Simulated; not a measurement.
Single-point calculation, with input and output: HoTe (part 1 of 3)

The run: single-point calculation of HoTe (Fm-3m, 4 atoms in the cell). Method and program: DFT r2SCAN+U+J, scalar-relativistic, plane waves, PAW, U = 2.5 eV, J = 0.5 eV on Ho atom 1 f; U = 2.5 eV, J = 0.5 eV on Ho atom 3 f.

The structure was built on a prototype by a generator; it need not be a known phase. The run did not end well. It belongs to a series of runs on one base structure; here: antiferromagnetic site moments held at first, then free.

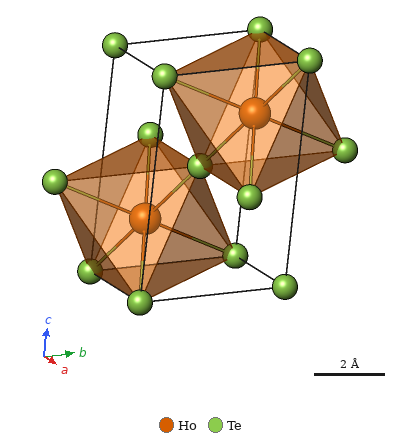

**Figure 1.** The input geometry (polyhedral view of the reduced cell, seen slightly off an axis; polyhedra are completed across the faces of the cell).

## Input
```yaml
crystal:
  lattice:
    - [0.0, 3.03599961, 3.03599961]
    - [3.03599961, 0.0, 3.03599961]
    - [6.07199922, 6.07199922, 0.0]
  atoms:
    - { symbol: Ho, position: [0.5, 0.5, 0.25], spin: 3.14 }
    - { symbol: Te, position: [0.0, 0.0, 0.0] }
    - { symbol: Ho, position: [0.5, 0.5, 0.75], spin: -3.14 }
    - { symbol: Te, position: [0.0, 0.0, 0.5] }
basis:
  ecutwfc: 500
  ecutrho_ratio: 4
kpoints:
  mp_grid: { grid: [5, 5, 5] }
hamiltonian:
  xc: r2scan
  hubbard:
    sites:
      - { site: 0, l: f, u: 2.5, j: 0.5, starting_ns: [{ spin: up, occupation_matrix: s0up }, { spin: down, occupation_matrix: s0down }] }
      - { site: 2, l: f, u: 2.5, j: 0.5, starting_ns: [{ spin: up, occupation_matrix: s2up }, { spin: down, occupation_matrix: s2down }] }
    occupation_matrices:
      s0up:
        matrix:
          - [0.97, 0.0, 0.0, 0.0, 0.0, 0.0, 0.0]
          - [0.0, 0.97, 0.0, 0.0, 0.0, 0.0, 0.0]
          - [0.0, 0.0, 0.97, 0.0, 0.0, 0.0, 0.0]
          - [0.0, 0.0, 0.0, 0.97, 0.0, 0.0, 0.0]
          - [0.0, 0.0, 0.0, 0.0, 0.97, 0.0, 0.0]
          - [0.0, 0.0, 0.0, 0.0, 0.0, 0.97, 0.0]
          - [0.0, 0.0, 0.0, 0.0, 0.0, 0.0, 0.97]
      s0down:
        matrix:
          - [0.15949, -0.13614, -0.1366, 5.0e-05, 0.00036, -0.19459, 0.19493]
          - [-0.13614, 0.57799, -0.29137, 0.08378, -0.0003, 0.32408, -0.05706]
          - [-0.1366, -0.29137, 0.57805, -0.08419, -0.00041, 0.05665, -0.32384]
          - [5.0e-05, 0.08378, -0.08419, 0.82978, 9.0e-05, -0.22293, -0.22303]
          - [0.00036, -0.0003, -0.00041, 9.0e-05, 0.02, -0.00051, 0.0005]
          - [-0.19459, 0.32408, 0.05665, -0.22293, -0.00051, 0.41215, -0.15152]
          - [0.19493, -0.05706, -0.32384, -0.22303, 0.0005, -0.15152, 0.41254]
      s2up:
        matrix:
          - [0.15949, -0.13614, -0.1366, 5.0e-05, 0.00036, -0.19459, 0.19493]
          - [-0.13614, 0.57799, -0.29137, 0.08378, -0.0003, 0.32408, -0.05706]
          - [-0.1366, -0.29137, 0.57805, -0.08419, -0.00041, 0.05665, -0.32384]
          - [5.0e-05, 0.08378, -0.08419, 0.82978, 9.0e-05, -0.22293, -0.22303]
          - [0.00036, -0.0003, -0.00041, 9.0e-05, 0.02, -0.00051, 0.0005]
          - [-0.19459, 0.32408, 0.05665, -0.22293, -0.00051, 0.41215, -0.15152]
          - [0.19493, -0.05706, -0.32384, -0.22303, 0.0005, -0.15152, 0.41254]
      s2down:
        matrix:
          - [0.97, 0.0, 0.0, 0.0, 0.0, 0.0, 0.0]
          - [0.0, 0.97, 0.0, 0.0, 0.0, 0.0, 0.0]
          - [0.0, 0.0, 0.97, 0.0, 0.0, 0.0, 0.0]
          - [0.0, 0.0, 0.0, 0.97, 0.0, 0.0, 0.0]
          - [0.0, 0.0, 0.0, 0.0, 0.97, 0.0, 0.0]
          - [0.0, 0.0, 0.0, 0.0, 0.0, 0.97, 0.0]
          - [0.0, 0.0, 0.0, 0.0, 0.0, 0.0, 0.97]
    ns_hold: { iters: 8 }
scf:
  occupations: { method: gaussian, width: 0.05 }
  lower_state_search: "off"
  max_iter: 150
output:
  forces: true
  stress: true
  eigenvalues: true
  populations: true
  hubbard: { sites: [{ site: 0, l: f }, { site: 2, l: f }] }
magnetization:
  spin_polarized: true
  spin_locking: { lock_spins: true, n_iters: 12 }
```

Launched with:
```bash
dft run input.yaml --threads 4 --pin off --max-ram 6144MiB --backend cpu --events-out ev --progress --plain --runs-dir out
```

## Output
```
Warning: crystal.symmetry: narrowed to the stabiliser of the occupation matrices — unitary ops 12 → 2, anti-unitary 12 → 2; lowered by the specified shells (site 0, l: f), (site 2, l: f); largest admitted image defect 4.4e-16, smallest excluded 4.6e-4 — at a rounding scale rather than a splitting's, so precision (not physics) most likely lowered the group: (i) a fixed point transcribed at too few decimals — re-emit the block at full precision (to 7 decimals or more, rounded to nearest) from a symmetrised source (a converged report's `n_mat` / `n_mat_spinor`) (of a frozen-density pass: in the run whose state it reads); (ii) an ideal-frame block (an integer orbital projector, an idealised texture) on a cell whose axes stand turned off the Cartesian frame, by the skew part of `crystal.lattice` components quoted to fewer than ~8 significant digits (a pasted vc-relax cell, a converted CIF) or by a rigid turn of the whole cell — no re-emission of the block helps: idealise the lattice (type its vectors, and each `position_ang` with them, on the ideal axes at full precision, or, with the positions in fractional coordinates, give it by lengths and angles where the standard orientation, in which the cell is then laid, is the block's frame; more digits alone cure only the first) (of a frozen-density pass: in the run whose state it reads); (iii) or the lowering is deliberate and this small, and then it is physics — the group the occupation matrices admit
Warning: output.stress: scf.convergence.dr2_threshold = 1e-7 eV (the SCF's general default) is looser than the 4e-10 eV advised for a printed stress (1e-10 eV for each atom of the cell: 4). What an SCF threshold leaves in a stress goes as its square root, and in the free energy as the threshold itself, and one threshold admits the most on a small cell: of the crystals measured, under no hybrid functional and no lock of the moments, on runs that ended without the residual-converged pass, on stresses that held no estimate of that error, the worst erred by over 100 MPa in a component at 1e-7 eV an atom and by under 5 at 1e-10. Set scf.convergence.dr2_threshold to 4e-10 eV or tighter. The threshold is an SCF's pass mark: one that does not reach it within its budget of iterations ends unconverged, or closes short of it on a stop that the run arms, and scf.convergence.dr2_threshold's page says what that costs each kind of run
Ho: projections on atomic orbitals take those of the free atom [Kr 4d10] 4f11 5s2 5p6 5d0 6s2, of charge +0.00 (hamiltonian.pseudopotentials.projection_atoms); the dataset's partial waves leave at most 4.5e-4 of an orbital's norm unspanned inside its sphere
Te: projections on atomic orbitals take those of the free atom [Kr] 4d10 5s2 5p4, of charge +0.00 (hamiltonian.pseudopotentials.projection_atoms); the dataset's partial waves leave at most 7.8e-6 of an orbital's norm unspanned inside its sphere
Engine: dft, aarch64-unknown-linux-gnu
Pseudopotentials: kind: paw
Pseudopotential: Ho, paw, valence charge 21, recommended cutoff 500 eV (meta_gga), Ho.paw
Pseudopotential: Te, paw, valence charge 16, recommended cutoff 500 eV (meta_gga), Te.paw
Functional definition: r2SCAN
  parameter k0 = 0.174
  parameter k1 = 0.065
  parameter a1 = 4.9479
  exchange = r2scan_x(k0 = k0, k1 = k1, a1 = a1)
  correlation = r2scan_c
Crystal: 4 atoms, lattice volume = 111.935 Å³
Basis set: ecut = 500 eV, 2815 PW (Γ), exchange–correlation on 128×128×256 points (64 copies of the dense FFT grid, shifted against one another)
Bands: 49, of which v1, the nominal top of the filled ones, is band 37 counted from 1 (36 counted from 0)
Symmetry: 2 space group operations
k-points: 63 of 125
Non-local potential: Ho, projectors of the file, l = 0: 3, l = 1: 2, l = 2: 2, l = 3: 3
Non-local potential: Te, projectors of the file, l = 0: 2, l = 1: 2, l = 2: 2, l = 3: 2
PAW form: soft (Blöchl's): semilocal exchange-correlation on the pseudo side does not see the compensation charge
PAW frozen core: Ho, regenerated for the run's functional (the file was generated under x = pbe(κ = 0.804, μ = 0.2195149727645171), c = pbe(β = 0.06672455060314922))
PAW frozen core: Te, regenerated for the run's functional (the file was generated under x = pbe(κ = 0.804, μ = 0.2195149727645171), c = pbe(β = 0.06672455060314922))
PAW one-centre angular grid: Ho, 2702 points (default); XC on 160 Gauss nodes
PAW one-centre angular grid: Te, 590 points (default); XC on 160 Gauss nodes
Initial density: superposition of atomic densities (chi_scale 0.1, normalization cell, long waves kept (reshape's long-wave potential 0.00 eV rms))
Starting moments: Σ|m| = 6.28 μB on 2 of 4 sites
Initial wavefunctions: pseudopotential atomic-orbital guess
Functional: x = r2scan, c = r2scan; τ floored in thin density (d = 2e-4 eV/Å³)
β_m capped at β=0.300: a per-site magnetisation constraint targets a mode the q=0 Stoner enhancement cannot protect. Set scf.mixing.beta_mag explicitly to override; under scf.mixing.algorithm: auto the key also asks for broyden.
```

Time and hardware: the run behind this (4 atoms in its input) was stopped at its time limit after 93 s of wall time on 4 threads of Arm Neoverse V1, with a peak memory of 1.3 GiB. The host was shared, and the program was a development build.
